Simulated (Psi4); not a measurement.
# C6H12O (n-butyl vinyl ether): HF/3-21G

What is the vertical ionisation energy of C6H12O (n-butyl vinyl ether) at HF/3-21G? 

The calculation is run with Psi4 1.11.

2 further runs of the same task are left out: 2 set aside as unsound or not needed. Runs told in other sessions of the task aren't counted.

## Step 1: The structure to begin with

The species is C6H12O (19 atoms), meant as a singlet with charge 0. SMILES: `C=COCCCC`. Geometry: relaxed at PBE0-D4/def2-TZVP. This is one conformer, not always the lowest.

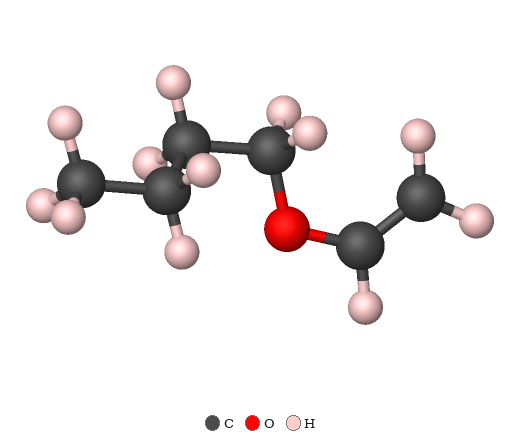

The structure, seen from a chosen angle (carbon dark grey, oxygen red, hydrogen pink).

## Step 2: Energy and forces at HF/3-21G

Contents of c6h12o.py:

```python
import psi4

psi4.set_memory(2200000000)
psi4.set_num_threads(1)
psi4.core.set_output_file('c6h12o.out', False)

mol = psi4.geometry("""
0 1
C      6.45197852    -0.61391533    -0.15110250
C      4.64043037    -0.75702429    -1.88823324
O      2.19863965    -0.10489870    -1.66554791
C      1.41644422     0.85999546     0.70333717
C     -1.37258367     1.43811938     0.57321063
C     -3.01649422    -0.88427844     0.17793661
C     -5.81088894    -0.24717618     0.04166846
H      8.33609216    -1.22439135    -0.65089727
H      6.14882866     0.08345031     1.74508649
H      5.01544652    -1.46637078    -3.77537044
H      1.81220956    -0.54528047     2.17940224
H      2.51178617     2.56522763     1.14152686
H     -1.70116925     2.80284179    -0.94871810
H     -1.90633682     2.38354936     2.33704320
H     -2.67785530    -2.22333837     1.72227749
H     -2.42688078    -1.84102788    -1.55628395
H     -6.20346064     1.03976511    -1.52706878
H     -6.96027706    -1.93902908    -0.23464729
H     -6.45592805     0.67372516     1.77638035
units bohr
symmetry c1
no_reorient
no_com
""")

options = {'puream': True, 'e_convergence': 1e-09, 'd_convergence': 1e-08, 'scf_type': 'pk'}
psi4.set_options(options)

energy_value, wavefunction = psi4.gradient("hf/3-21G", return_wfn=True)
print('gradient / Eh bohr^-1')
print(energy_value.np.round(6))
print(f'energy = {wavefunction.energy():.10f} Eh')
```

The run is started by

```
$ python c6h12o.py
```

c6h12o.out:

```text
[...]
  Running in c1 symmetry.
[...]
  Nuclear repulsion =  305.591328071591306
[...]
  Multiplicity = 1
[...]
  Nalpha       = 28
  Nbeta        = 28
[...]
    Number of basis functions: 87
[...]
   @RHF iter   1:  -307.20825228909513   -1.04361e+00   4.73023e-03 DIIS/ADIIS
[...]
   @RHF iter  12:  -307.31558256027483   -3.52429e-12   6.61634e-09 DIIS
[...]
    Orbital Energies [Eh]
    ---------------------
    Doubly Occupied:
       1A    -20.481681     2A    -11.238303     3A    -11.226519
       4A    -11.164573     5A    -11.158421     6A    -11.152743
       7A    -11.151562     8A     -1.416435     9A     -1.086459
      10A     -1.026107    11A     -0.983811    12A     -0.880673
      13A     -0.807780    14A     -0.761038    15A     -0.693792
      16A     -0.663941    17A     -0.650970    18A     -0.620936
      19A     -0.586921    20A     -0.554590    21A     -0.539746
      22A     -0.521558    23A     -0.507830    24A     -0.489250
      25A     -0.469942    26A     -0.458687    27A     -0.453640
      28A     -0.338825
[...]
  @RHF Final Energy:  -307.31558256027483
   => Energetics <=
    Nuclear Repulsion Energy =            305.5913280715913061
    One-Electron Energy =               -1021.6403533813668218
    Two-Electron Energy =                 408.7334427495006821
    Total Energy =                       -307.3155825602748337
[...]
 Multipole Moments:
 ------------------------------------------------------------------------------------
     Multipole            Electronic (a.u.)      Nuclear  (a.u.)        Total (a.u.)
 ------------------------------------------------------------------------------------
 L = 1.  Multiply by 2.5417464519 to convert [e a0] to [Debye]
 Dipole X            :        -26.9383383           26.9348900           -0.0034483
 Dipole Y            :          1.8665308           -1.7557446            0.1107862
 Dipole Z            :         14.7339669          -14.3747497            0.3592172
 Magnitude           :                                                    0.3759288
[...]
  -Total Gradient:
     Atom            X                  Y                   Z
    ------   -----------------  -----------------  -----------------
       1        0.004944543161     0.001257050627     0.007720489450
       2       -0.034181317936     0.010746986593     0.007559864318
       3        0.012851410525     0.000017886710     0.007034616315
       4       -0.002482587995    -0.006137834191    -0.023748704735
       5        0.006869691159    -0.020547100688    -0.002266671508
       6       -0.010138081356     0.019864885534     0.002890501944
       7        0.017221126937    -0.005222653954     0.000457931775
       8        0.006987177398    -0.002741260706    -0.003307963832
       9       -0.002914752791     0.003391461410     0.008162970998
      10        0.000128453001    -0.003224677292    -0.009768975795
      11        0.002727474414    -0.006704881635     0.005373660698
      12        0.005489095150     0.006474540054     0.001025437857
[...]
```

Standard output:

```text
gradient / Eh bohr^-1
[[ 4.9450e-03  1.2570e-03  7.7200e-03]
 [-3.4181e-02  1.0747e-02  7.5600e-03]
 [ 1.2851e-02  1.8000e-05  7.0350e-03]
 [-2.4830e-03 -6.1380e-03 -2.3749e-02]
 [ 6.8700e-03 -2.0547e-02 -2.2670e-03]
 [-1.0138e-02  1.9865e-02  2.8910e-03]
 [ 1.7221e-02 -5.2230e-03  4.5800e-04]
 [ 6.9870e-03 -2.7410e-03 -3.3080e-03]
 [-2.9150e-03  3.3910e-03  8.1630e-03]
 [ 1.2800e-04 -3.2250e-03 -9.7690e-03]
 [ 2.7270e-03 -6.7050e-03  5.3740e-03]
 [ 5.4890e-03  6.4750e-03  1.0250e-03]
 [-2.0390e-03  5.8170e-03 -4.1310e-03]
 [-7.9700e-04  3.6380e-03  4.6940e-03]
 [ 1.6950e-03 -4.4100e-03  3.8940e-03]
 [ 1.0270e-03 -4.5050e-03 -5.2220e-03]
 [-1.6530e-03  3.5990e-03 -3.9320e-03]
 [-3.5520e-03 -3.9930e-03 -7.2100e-04]
 [-2.1820e-03  2.6790e-03  4.2840e-03]]
energy = -307.3155825603 Eh
```

It took 5.7 s on 1 thread of Intel Xeon at 2.60GHz (Ice Lake), shared host; peak memory 0.29 GiB.

## Step 3: The doublet cation

Contents of job.in:

```
memory 2200 MB

molecule molecule1 {
  1 2
  C      3.414240    -0.324870    -0.079960
  C      2.455610    -0.400600    -0.999210
  O      1.163470    -0.055510    -0.881370
  C      0.749550     0.455090     0.372190
  C     -0.726340     0.761020     0.303330
  C     -1.596260    -0.467940     0.094160
  C     -3.074990    -0.130800     0.022050
  H      4.411270    -0.647920    -0.344440
  H      3.253820     0.044160     0.923460
  H      2.654060    -0.775970    -1.997840
  H      0.958980    -0.288550     1.153290
  H      1.329180     1.357460     0.604070
  H     -0.900220     1.483200    -0.502040
  H     -1.008790     1.261320     1.236710
  H     -1.417060    -1.176540     0.911390
  H     -1.284250    -0.974230    -0.823550
  H     -3.282730     0.550220    -0.808090
  H     -3.683220    -1.026090    -0.124170
  H     -3.416330     0.356520     0.940020
  symmetry c1
  no_reorient
  no_com
}

set {
  basis 3-21G
  reference uhf
  puream true
  e_convergence 1e-09
  d_convergence 1e-08
  scf_type pk
  maxiter 100
}

energy_value, wavefunction = gradient("scf", return_wfn=True)
```

The run is started by

```
$ psi4 -i job.in -o job.out -n 1
```

job.out, cut to the lines that bear on the results:

```text
[...]
  Running in c1 symmetry.
[...]
  Nuclear repulsion =  305.591327957412545
[...]
  Multiplicity = 2
[...]
  Nalpha       = 28
  Nbeta        = 27
[...]
    Number of basis functions: 87
[...]
   @UHF iter   1:  -306.90156730006242   -7.36923e-01   4.65573e-03 ADIIS/DIIS
[...]
   @UHF iter  20:  -307.02857915338200   -4.94538e-12   4.70487e-09 DIIS
[...]
   @S^2 Observed:                8.456449573E-01
[...]
  @UHF Final Energy:  -307.02857915338200
   => Energetics <=
    Nuclear Repulsion Energy =            305.5913279574125454
    One-Electron Energy =               -1009.9115259128276421
    Two-Electron Energy =                 397.2916188020330992
    Total Energy =                       -307.0285791533819975
  UHF NO Occupations:
  HONO-2 :   26  A 1.9986834
  HONO-1 :   27  A 1.9550149
  HONO-0 :   28  A 1.0000000
  LUNO+0 :   29  A 0.0449851
  LUNO+1 :   30  A 0.0013166
[...]
 Multipole Moments:
[...]
  -Total Gradient:
     Atom            X                  Y                   Z
    ------   -----------------  -----------------  -----------------
       1       -0.040603940507    -0.006761105198    -0.049676080309
       2        0.072755810827     0.009325790302     0.080656736840
       3       -0.078429519404     0.026217140428     0.022193191870
       4        0.027013930683    -0.027174942764    -0.068070531557
       5        0.010422074250    -0.022715848674    -0.000559665719
       6       -0.011299494821     0.022829171712     0.000748850075
       7        0.017510320308    -0.007016437993     0.001009444053
       8        0.006507134422    -0.002232219119    -0.002111609618
       9       -0.004416713277     0.003342134968     0.006915629589
      10        0.001339197533    -0.003717876611    -0.010059048814
      11        0.002920861935    -0.004104205689     0.011289595438
      12        0.004955324576     0.007821564248     0.007177674928
[...]
```

Run time: 6.3 s. Hardware: 1 thread of Intel Xeon at 2.60GHz (Ice Lake), shared host; peak memory 0.29 GiB.

## Step 4: Summary of results

At HF/3-21G:

| quantity | value |
| --- | --- |
| singlet C6H12O: total energy | -307.31558 Eh |
| singlet C6H12O: dipole moment | 0.96 D |
| singlet C6H12O: HOMO energy | -9.22 eV |
| singlet C6H12O: LUMO energy | 5.71 eV |
| singlet C6H12O: HOMO–LUMO gap | 14.93 eV |
| singlet C6H12O: largest force on an atom | 1.883 eV/Å |
| doublet cation: total energy | -307.02858 Eh |
| doublet cation: HOMO energy (highest over α and β) | -16.09 eV |
| doublet cation: LUMO energy (lowest over α and β) | -6.33 eV |
| doublet cation: ⟨S²⟩ | 0.846 |
| doublet cation: largest force on an atom | 5.606 eV/Å |
| vertical ionisation energy (to the doublet cation) | 7.810 eV |

In words: The vertical ionisation energy comes to 7.81 eV (754 kJ/mol). The largest force (singlet C6H12O) is 1.88 eV/Å: the shape isn't a stationary point for this species at this level. −ε(HOMO) before ionisation, 9.22 eV, is 1.41 eV above this ionisation energy.
